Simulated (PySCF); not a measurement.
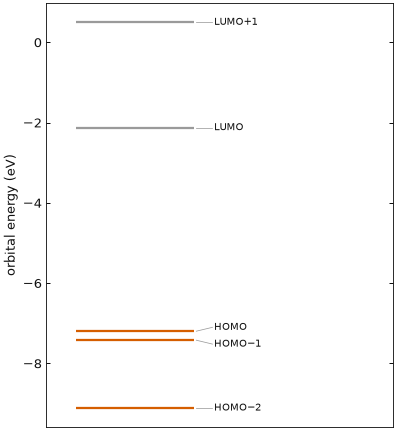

Kohn-Sham orbital energies near the frontier, PBE0/def2-SVPD, PySCF, at a GFN2-xTB geometry (no frequency check), isolated molecule; empty levels in grey, levels within 0.03 eV side by side.

> Which molecule has this level scheme?
A. C₅H₂F₂N₂, SMILES N#C/C(F)=C(/C#N)CF
B. C₇H₈O, SMILES C=C(C)C1=CC(=O)C1
C. C₃H₅BN₂, SMILES [BH3-][N+]#CCC#N

Option B. HOMO −7.20 eV, LUMO −2.12 eV, separation 5.07 eV.

Known limits of this run: the tight-binding geometry is rougher than a DFT one and adds to the error; one conformer of a flexible molecule; empty levels above zero depend strongly on the basis.

Run times: 3 timed runs behind this (TDDFT PBE0/def2-SVPD; inputs of 11 to 16 atoms) took 21 to 46 s of wall time each, on one thread of various Arm Neoverse processors. The hosts were shared with other jobs.
